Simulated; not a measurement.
# Pt(111) / 4.5 Å / 3 layers Os(0001) / 5.5 Å / Pt(111) under bias, part 2 of 2

Aim: the current through Pt(111) / 4.5 Å / 3 layers Os(0001) / 5.5 Å / Pt(111) against voltage, with the density solved under bias.

unnamed code; plane-wave DFT, PBE, PAW files; density and current solved under bias between two reservoirs (Landauer), atoms on ideal sites; PAW set soft_1.

So far. Step 2 (With a voltage probe of 100 meV): The biased cycles converged, and the potential of a lead differs from one period to the next by at most 28 meV, within some hundredths of an eV as wanted.

**3. Coherent transport alone**

The probe is taken away, which leaves coherent transport: elastic scattering and the film's resonances stay, the loss of phase and energy in the film goes, and states bound in the film are filled by rule, by the side they lie on.

Contents of input.yaml:

```yaml
crystal:
  lattice:
    - [2.7731313745, 0.0, 0.0]
    - [-1.3865656872, 2.4016022183, 0.0]
    - [0.0, 0.0, 73.4840032971]
  atoms:
    - { symbol: Pt, position: [0.0, 0.0, 0.0952588276] }
    - { symbol: Pt, position: [0.3333333333, 0.6666666667, 0.1260716873] }
    - { symbol: Pt, position: [0.6666666667, 0.3333333333, 0.156884547] }
    - { symbol: Pt, position: [0.0, 0.0, 0.1876974068] }
    - { symbol: Pt, position: [0.3333333333, 0.6666666667, 0.2185102665] }
    - { symbol: Pt, position: [0.6666666667, 0.3333333333, 0.2493231262] }
    - { symbol: Pt, position: [0.0, 0.0, 0.2801359859] }
    - { symbol: Pt, position: [0.3333333333, 0.6666666667, 0.3109488457] }
    - { symbol: Pt, position: [0.6666666667, 0.3333333333, 0.3417617054] }
    - { symbol: Pt, position: [0.0, 0.0, 0.3725745651] }
    - { symbol: Pt, position: [0.3333333333, 0.6666666667, 0.4033874248] }
    - { symbol: Os, position: [0.6666666667, 0.3333333333, 0.4646252426] }
    - { symbol: Os, position: [0.3333333333, 0.6666666667, 0.493195798] }
    - { symbol: Os, position: [0.6666666667, 0.3333333333, 0.5217663535] }
    - { symbol: Pt, position: [0.0, 0.0, 0.5966125752] }
    - { symbol: Pt, position: [0.3333333333, 0.6666666667, 0.6274254349] }
    - { symbol: Pt, position: [0.6666666667, 0.3333333333, 0.6582382946] }
    - { symbol: Pt, position: [0.0, 0.0, 0.6890511543] }
    - { symbol: Pt, position: [0.3333333333, 0.6666666667, 0.7198640141] }
    - { symbol: Pt, position: [0.6666666667, 0.3333333333, 0.7506768738] }
    - { symbol: Pt, position: [0.0, 0.0, 0.7814897335] }
    - { symbol: Pt, position: [0.3333333333, 0.6666666667, 0.8123025932] }
    - { symbol: Pt, position: [0.6666666667, 0.3333333333, 0.843115453] }
    - { symbol: Pt, position: [0.0, 0.0, 0.8739283127] }
    - { symbol: Pt, position: [0.3333333333, 0.6666666667, 0.9047411724] }
kpoints:
  mp_grid: { grid: [8, 8, 1] }
hamiltonian:
  xc: pbe
  pseudopotentials: { kind: paw, paw: { folder: soft_1 } }
scf:
  occupations: { method: fermi_dirac, width: 0.1 }
  max_iter: 80
output:
  current_voltage:
    leads: [[4, 5], [18, 19]]
    bias: [0.5]
    kmesh: [16, 16]
    de: 0.036
    electrode_ends: [10, 14]
  write_potential: true
  write_density: true
  volumetric_format: npy
```

Launch:

```
dft run input.yaml --threads 4 --pin off --max-ram 15360MiB --backend cpu --events-out ev --progress --plain --runs-dir out
```

Numbers of over 12 decimals in the logs are rounded to 6 here.

The log of the run:

```text
[...]
Crystal: 25 atoms, lattice volume = 489.400 Å³
Basis set: ecut = 420 eV, 9605 PW (Γ)
Bands: 267, of which v1, the nominal top of the filled ones, is band 222 counted from 1 (221 counted from 0)
Symmetry: 6 space group operations
[...]
k-points: 10 of 64 (time reversal used)
[...]
SCF iter   1: F=—  HF=-309710.963019 eV  |F-HF|=—  |Δ(HF+E_count)|=         —  Δρ=1.11e-1  dr2=3.77e3  ethr=3.10e-3  ⟨swp⟩=6.3  Hψ=9798  notcnv=0  defer=97
[...]
SCF iter  13: F=-309696.779854 eV  HF=-309696.779854 eV  |F-HF|=3.42e-8  |Δ(HF+E_count)|=   2.56e-8  Δρ=1.42e-6  dr2=3.66e-8  ethr=2.25e-11  ⟨swp⟩=11.7  Hψ=9149  notcnv=0
SCF 1 converged in 13 iterations: F = -309696.779854 eV  dr2 = 3.66e-8
[...]
bias +0 V, iteration  1: dr2 1.61e-1 eV, mean Fermi level 16.7463 eV
bias +0 V, iteration  2: dr2 1.03e-2 eV, mean Fermi level 16.7456 eV
bias +0 V, iteration  3: dr2 2.71e-3 eV, mean Fermi level 16.7475 eV
bias +0 V, iteration  4: dr2 3.78e-4 eV, mean Fermi level 16.7473 eV
bias +0 V, iteration  5: dr2 1.49e-4 eV, mean Fermi level 16.7476 eV
bias +0 V, iteration  6: dr2 2.64e-5 eV, mean Fermi level 16.7475 eV
bias +0 V, iteration  7: dr2 1.61e-5 eV, mean Fermi level 16.7475 eV
bias +0 V, iteration  8: dr2 4.14e-7 eV, mean Fermi level 16.7474 eV
bias +0 V, iteration  9: dr2 1.30e-7 eV, mean Fermi level 16.7475 eV
bias +0 V, iteration 10: dr2 1.73e-8 eV, mean Fermi level 16.7474 eV
bias +0.5 V, iteration  1: dr2 2.95e3 eV, mean Fermi level 16.7593 eV
bias +0.5 V, iteration  2: dr2 3.49e2 eV, mean Fermi level 16.7267 eV
bias +0.5 V, iteration  3: dr2 7.80e0 eV, mean Fermi level 16.7223 eV
bias +0.5 V, iteration  4: dr2 3.52e-1 eV, mean Fermi level 16.7226 eV
bias +0.5 V, iteration  5: dr2 3.46e-3 eV, mean Fermi level 16.7232 eV
bias +0.5 V, iteration  6: dr2 2.62e-3 eV, mean Fermi level 16.7230 eV
bias +0.5 V, iteration  7: dr2 9.80e-5 eV, mean Fermi level 16.7229 eV
bias +0.5 V, iteration  8: dr2 1.32e-4 eV, mean Fermi level 16.7228 eV
bias +0.5 V, iteration  9: dr2 8.14e-6 eV, mean Fermi level 16.7229 eV
bias +0.5 V, iteration 10: dr2 2.58e-7 eV, mean Fermi level 16.7229 eV
bias +0.5 V, iteration 11: dr2 1.90e-7 eV, mean Fermi level 16.7229 eV
bias +0.5 V, iteration 12: dr2 1.80e-8 eV, mean Fermi level 16.7229 eV
transmission: 162 of 1620 steps passed
transmission: 324 of 1620 steps passed
[...]
transmission: 1620 of 1620 steps passed
[...]
SCF converged after 13 iterations
Free energy (F): -309696.779854 eV
[...]
Internal energy: -309695.404890 eV  (E = F + TS)
E sigma→0 (E₀):  -309696.092372 eV
Entropy (-TS):   -1.374963 eV (-54.999 meV/atom)
Fermi energy:    16.742660 eV
[...]
--- Band table (eV; the first three rows and the last of 10) ---
  k-point 0: bands = [... 218 lower, 15.5218, 15.5218, 15.6434, 15.8259, 15.8312, 15.8312, 15.8318, 15.8318, ... 41 higher]
  k-point 1: bands = [... 218 lower, 15.4072, 15.5229, 15.5845, 15.5852, 15.6484, 15.7437, 15.8669, 15.8675, ... 41 higher]
  k-point 2: bands = [... 218 lower, 15.7840, 15.7910, 15.7915, 15.9536, 15.9541, 16.1806, 16.2366, 16.2373, ... 41 higher]
  k-point 9: bands = [... 218 lower, 16.7789, 16.7965, 16.7974, 17.6601, 17.6706, 17.9846, 18.6546, 20.6648, ... 41 higher]
--- Current–voltage curve ---
[...]
electrodes : end at 29.64 and 43.84 Å
  density    : 284 bands, filled at a thermal energy of 1.000e-1 eV; current at 300 K
[...]
+0.5     9.5936e-7           7.5902e-7            9.6276e-7      7.8942e-10     +0.497           6.40e-3           28.4   12
  At 0 V the conductance is 2.6258e-6 S, 3.9427e13 S/m².
  At 0.5 V, more electrons lie in bound states, which couple to no lead and are filled by their side, than have moved since 0 V: before a thin film that holds them the field can be low. See output.current_voltage.electrode_ends.
```

It took 7.4 min on 4 threads of Arm Neoverse V2, shared host; peak memory 3.3 GiB; 27 min of CPU time.

Numbers from this step:

```
conductance at 0 V                        : 3.94e13 S/m²
conductance at 0 V per cell               : 0.03389 G₀
current at 0.5 V                          : 9.59e-7 A
voltage drop at 0.5 V                     : 0.4968 V
I/V at the lowest positive bias, per cell : 0.02476 G₀
```

Cell area 6.660 Å². Table of current through one cell, I by bias:

```csv
bias (V),"current through one cell, I (μA)"
0.000,0
0.500,0.959
```

Curves for up to five of the biases; the window between the two Fermi levels is ±V/2. The transmission per spin, zone mean by energy, zero at the mean Fermi level; read off at these points:

```csv
energy (eV),0 V,0.5 V
-0.540,-,0.0376
-0.468,-,0.0338
-0.396,-,0.0249
-0.360,-,0.0368
-0.288,0.0208,0.0217
-0.216,0.0274,0.0182
-0.144,0.0237,0.0187
-0.108,0.0301,0.0418
-0.036,0.0326,0.0136
0.000,0.0304,0.0254
0.036,0.0368,0.0173
0.108,0.0460,0.0274
0.144,0.0337,0.0278
0.216,0.0311,0.0311
0.252,0.0354,0.0408
0.288,0.0279,0.0492
0.360,-,0.0343
0.396,-,0.0281
0.468,-,0.0359
0.540,-,0.0482
```

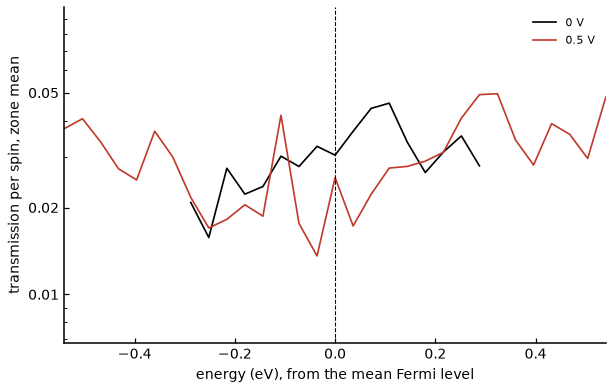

Transmission per spin, zone mean, plotted against energy.

The open channels of the leads at 0 V, zone mean by energy, zero at the Fermi level:

```csv
energy (eV),channels left,channels right
-0.288,1.91,1.91
-0.252,1.91,1.91
-0.216,1.81,1.86
-0.180,2,2
-0.144,2.05,2.05
-0.108,1.98,1.98
-0.072,2,2
-0.036,1.98,1.98
0.000,1.84,1.84
0.036,1.82,1.82
0.072,1.62,1.62
0.108,1.35,1.35
0.144,1.30,1.30
0.180,1.23,1.23
0.216,1.16,1.16
0.252,1.09,1.07
0.288,1.07,1.07
```

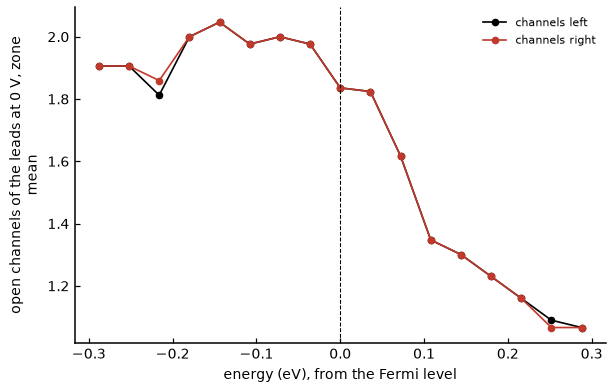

Open channels of the leads at 0 V, zone mean, plotted against energy.

Hartree potential energy less that at 0 V, planar mean, 0.5 V against z:

```csv
z (Å),"Hartree potential energy less that at 0 V, planar mean, 0.5 V (eV)"
0,-0.0267
5,0.200
10,0.225
15,0.224
20,0.223
25,0.225
30,0.222
35,0.190
40,0.135
45,-0.270
50,-0.273
55,-0.275
60,-0.274
65,-0.274
70,-0.187
```

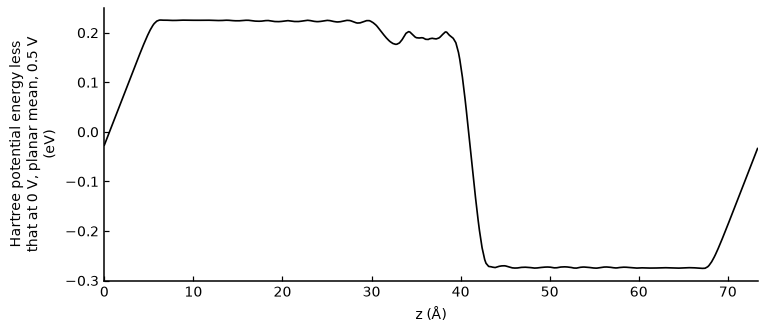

Hartree potential energy less that at 0 V, planar mean, 0.5 V against z.

The conductance at 0 V is 3.9e13 S/m², 11 % over the 3.5e13 S/m² of the last finished run.

**4. Summary of results**

* conductance at 0 V, with the probe: 3.5e13 S/m²
* current density at 0.5 V, with the probe: 1.43e13 A/m²
* voltage drop at 0.5 V, with the probe: 0.497 V

**Reading.** With the voltage probe the junction passes 1.4e13 A/m² at 0.5 V and has a conductance of 3.5e13 S/m² at 0 V. With 0.030 G0 per surface cell the junction is in the tunnelling regime. 99.4 % of the bias falls between the cuts in the two leads at 0.5 V, the rest at the reservoirs. On every other k-point the current with the probe differs by up to 18 % (at 0.5 V), so the mesh isn't converged. On every other k-point the current without the probe differs by up to 21 % (at 0.5 V), so the mesh isn't converged. With the voltage probe the current at 0.5 V is 0.995 times that of coherent transport alone, a difference no larger than the currents' own change on the half mesh. Spin-orbit coupling is left out, which matters for Os and Pt. Os(0001) is stretched by 1.4 % in plane to fit Pt(111), at its own atomic volume.

[Logs are printed without paths, hosts, clocks, repeated set-up lines and the standing remarks that a program may print on its own settings, such as how far it seeks lower states.]

[Hosts, paths, dates, database ids (printed as entryN), source tags and the programs' standing remarks are cut or masked in the printed files.]
